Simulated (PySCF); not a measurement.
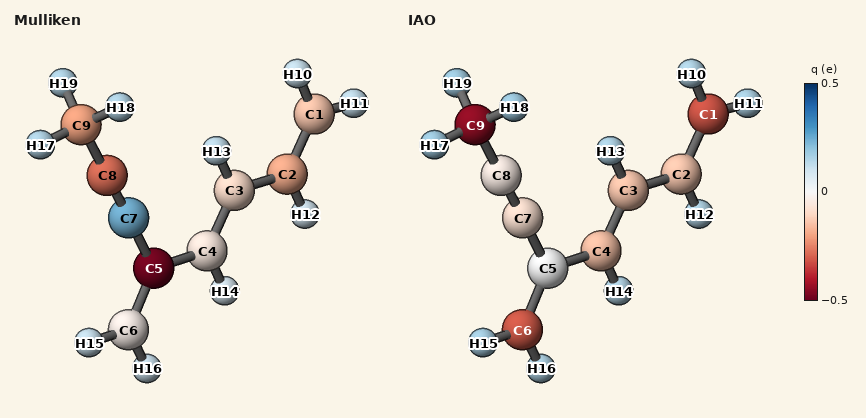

Atomic charges of one calculation by 2 schemes, on one colour scale. The geometry was computed by an optimisation with GFN2-xTB. No frequency run is at hand to confirm it as a minimum. Method: PBE0/pcSseg-1 (PySCF 2.14.0).

> On which atom do the schemes disagree most?

On C5 (from −0.47 to 0.00 e).

List the charges (e), one line for each set of equivalent atoms. Atoms whose distances differ by more than 0.02 Å in this geometry are listed apart.

```csv
atom,Mulliken,IAO
C1,−0.13,−0.31
C2,−0.18,−0.13
C3,−0.09,−0.14
C4,−0.05,−0.14
C5,−0.47,0.00
C6,−0.03,−0.30
C7,0.23,−0.07
C8,−0.27,−0.04
C9,−0.20,−0.44
H10,0.11,0.15
H11,0.12,0.15
H12,0.10,0.14
H13,0.12,0.15
H14,0.08,0.14
H15,0.11,0.16
H16,0.11,0.15
H17,0.15,0.17
H18,0.15,0.17
H19,0.15,0.17
```

Cost: the PBE0/pcSseg-1 NMR shielding run behind this (19 atoms in its input) took 64 s of wall time on one thread of Arm Neoverse N1, with a peak memory of 0.95 GiB. The host was shared with other jobs.
